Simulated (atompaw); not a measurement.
## Pseudopotential generation, with input and output: Ge

- system: germanium (Ge, Z = 32), core [Ar] 3d10, reference valence 4s1 4p3, valence charge 4.
- method: PAW (atompaw) potential, PBEsol, scalar-relativistic, made with atompaw 4.2.0.5

**Input file**
```
Ge 32
GGA-PBESOL scalarrelativistic loggrid 1500 logderivrange -3 5 201
4 4 3 0 0 0
4 0 1
4 1 3
0 0 0
c
c
c
v
c
c
v
c
1
2.30 2.25 2.10 1.65
y
3.8
n
y
1.7
n
custom polynom2 7 10 vanderbiltortho sinc
2 0 vpsmatchnc
2.30
1.60
2.30
2.30
```

The lines that ask for output files, and the closing END, are left off the end of the input.

Hardware: 1 CPU thread, shared host.

Run as:
```bash
atompaw < Ge.input > Ge.log
```

**Log**
```
 Completed calculations for Ge (AE)

 Exchange-correlation type: GGA, Perdew-Burke-Ernzerhof modified (PBEsol)

 Radial integration grid is logarithmic
 r0 =   2.6318935E-04 h =   8.4220592E-03   n =      1500 rmax =   8.0000000E+01

 Scalar relativistic calculation

 AEatom converged in  43 iterations
   nz     =  32.00
   delta  =       4.332106604538E-17

 All Electron Orbital energies:
  n  l      occupancy      energy
  1  0      2.0000000E+00 -8.0509168E+02
  2  0      2.0000000E+00 -1.0086776E+02
  3  0      2.0000000E+00 -1.2488287E+01
  4  0      1.0000000E+00 -9.3343218E-01
  2  1      6.0000000E+00 -8.8184954E+01
  3  1      6.0000000E+00 -8.6152077E+00
  4  1      3.0000000E+00 -3.3724209E-01
  3  2      1.0000000E+01 -2.2823174E+00

 Total energy
   Total                    :    -4194.00153166730888

 ---
 Completed calculations for Ge (SC)

 Exchange-correlation type: GGA, Perdew-Burke-Ernzerhof modified (PBEsol)

 Radial integration grid is logarithmic
 r0 =   2.6318935E-04 h =   8.4220592E-03   n =      1500 rmax =   8.0000000E+01

 Scalar relativistic calculation

 SCatom converged in   1 iterations
   nz     =  32.00
   delta  =       2.350273140192E-17

 Valence Electron Orbital energies:
  n  l      occupancy      energy
   4  0      1.0000000E+00 -9.3343218E-01
   4  1      3.0000000E+00 -3.3724209E-01

 Total energy
   Total                    :    -4194.00153166654127
   Valence                  :     -160.11384475755017

 PAW parameters:
       lmax =            1
         rc =    2.3076483027943677
        irc =         1079
   rc_shape =    2.2500666978607997
    rc_vloc =    2.1034423838148797
    rc_core =    1.6615057991121418
   Vloc: VPS match (norm-conservation) with l= 2;e=   0.0000E+00
   Projector type: improved polynomial pseudization + Vanderbilt ortho.
   Sinc^2 compensation charge shape zeroed at   2.2501E+00

 Number of basis functions     4
 No.   n  nodes  l      Energy         Cp coeff         Occ
  1    4    3    0   -0.9334322E+00 -0.4224053E+01  0.1000000E+01
  2  999    4    0    0.3800000E+01 -0.9401771E+00  0.0000000E+00
  3    4    2    1   -0.3372421E+00 -0.1005596E+02  0.3000000E+01
  4  999    3    1    0.1700000E+01  0.1279007E-01  0.0000000E+00

 Eigenvalues of overlap operator (in the basis of projectors):
    1        1.00456814E-02
    2        3.91182693E-01
    3        4.25499870E+01
    4        2.44029272E+02

 Orbital leakage outside PAW augmentation regions
   orb  is_core?  %out_of_sphere
   1 0    T           0.00
   2 0    T           0.00
   3 0    T           0.00
   4 0    F          33.48
   2 1    T           0.00
   3 1    T           0.01
   4 1    F          60.43
   3 2    T           0.43

 Summary of PAW energies
   Total valence energy     :   -160.11385218879417
   Smooth energy            :      2.19085313253774
   One center               :   -162.30470532133191
   Smooth kinetic           :      2.98481619953894
   Vloc energy              :      0.12345244607258
   Smooth exch-corr         :     -4.93520717642262
   One-center xc            :   -150.81173183441507
```

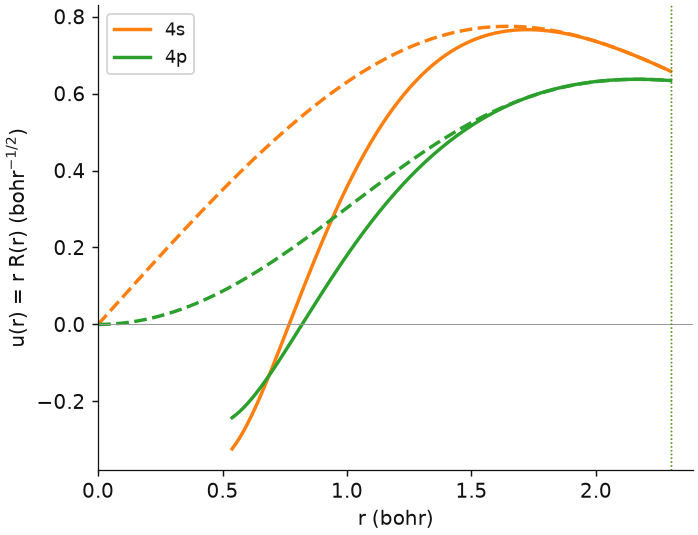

Partial waves u(r) = r R(r), all-electron (solid) and pseudo (dashed). Dotted lines mark the matching radii. The innermost oscillations of some all-electron curves aren't drawn. Pseudo-waves: 4s has no node; 4p has no node.

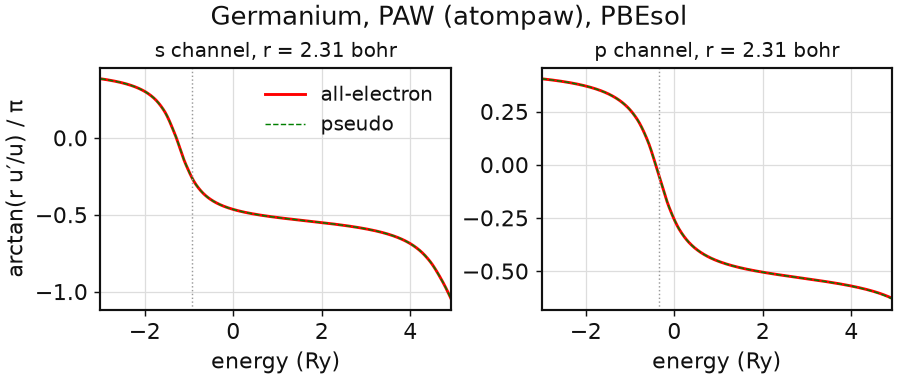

Unwrapped phase arctan(r u′/u) in units of π against energy, all-electron (solid) and pseudo (dashed); the pseudo phase is matched to the all-electron one at the reference energy. Here u = r R(r). The dotted line marks the reference energy of the channel.

- Range over which the phases agree within 0.05 rad: s: over the whole range drawn; p: over the whole range drawn.
- Ghost states: the plot shows none: the two phases stay within 0.01 rad of each other in all channels drawn. The separate test gives: ghost state below the valence levels: s at -191.1 eV. The bound ghosts lie below the range of the plot.
- Poles, where the radial function vanishes at the test radius: s: all-electron at 0.6 Ry, pseudo at 0.6 Ry; p: all-electron at 1.9 Ry, pseudo at 1.9 Ry.

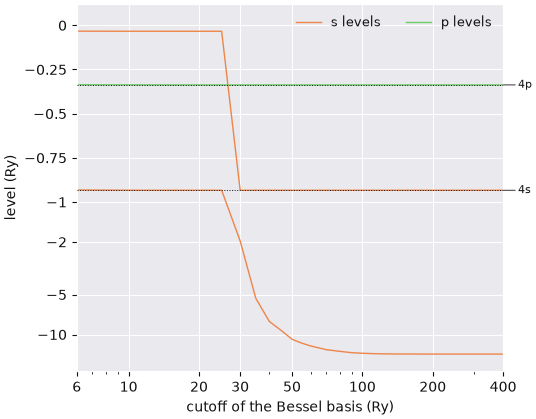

The pseudo-atom Hamiltonian at the reference potential is diagonalised in spherical Bessel functions (20 bohr box) up to the cutoff. Curves: the lowest levels of each channel that holds a bound state. Dotted lines: the all-electron valence levels.

- Ghost states: ghost state below the valence levels: s at -191.1 eV. A ghost is a state of the pseudo-atom that lies below a valence level of its channel, or is bound in a channel without one, and matches no all-electron valence level; bound levels above the valence ones can be real empty states. In Ry: s -14.05.
- Onset of the ghost: the lowest s curve lies clearly below the lowest valence level of its channel from about 30 Ry on and ends at -14.05 Ry.
- All-electron valence levels: 4s: -0.93 Ry; 4p: -0.34 Ry.

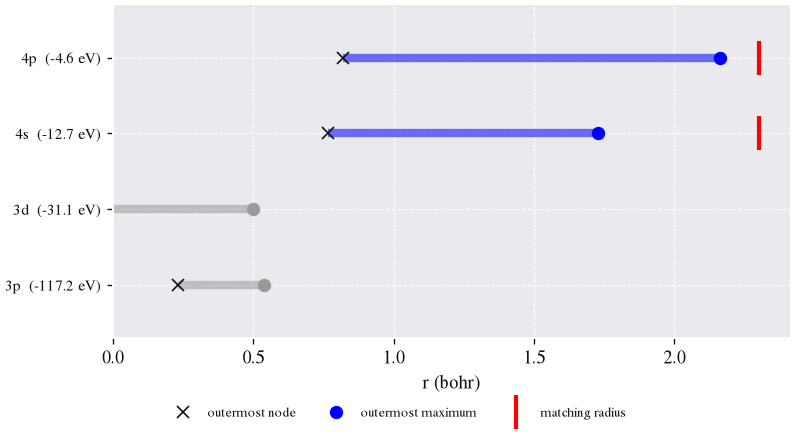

Outer shells of the all-electron reference atom: each bar runs from the outermost node (or the nucleus) to the outermost maximum of u(r); the tick is the radius chosen for the pseudo-wave. Shells without a tick have no pseudo-wave of their own. Levels, nodes and maxima are from ld1.x, scalar-relativistic.

- Radii against the shells: 4s: 2.30 bohr, outside the maximum; 4p: 2.30 bohr, outside the maximum.

**Results in brief**

- outcome: generated, with a ghost state
- cutoffs needed: 6 Ry or less and 15 Ry (the cutoffs, on a coarse ladder, from which the occupation-weighted sum of valence levels, in a spherical-Bessel basis at the reference potential, stays within 10 and 1 mRy of its value at 400 Ry); ghost states and empty shells don't enter this sum
- ghost test: ghost state below the valence levels: s at -191.1 eV (spherical-Bessel basis up to 400 Ry, 20 bohr box)
- lowest eigenvalue of the overlap operator S in a Bessel basis (separate test): 0.39 (s channel)
- overlap eigenvalues printed by atompaw (projector basis): 0.01, 0.391, 42.5, 244
- share of each valence orbital outside the PAW sphere: 4s 33 %, 4p 60 %
- range over which the phases arctan(r u′/u) at the test radius agree within 0.05 rad (a looser test near the poles than one of phase shifts): s: over the whole range computed; p: over the whole range computed
- valence energy, all-electron and PAW: −160.1138 and −160.1139 Ry
- wall time: 11 s

**Remarks**

The potential has a bound ghost state, so it can't be used as it stands.
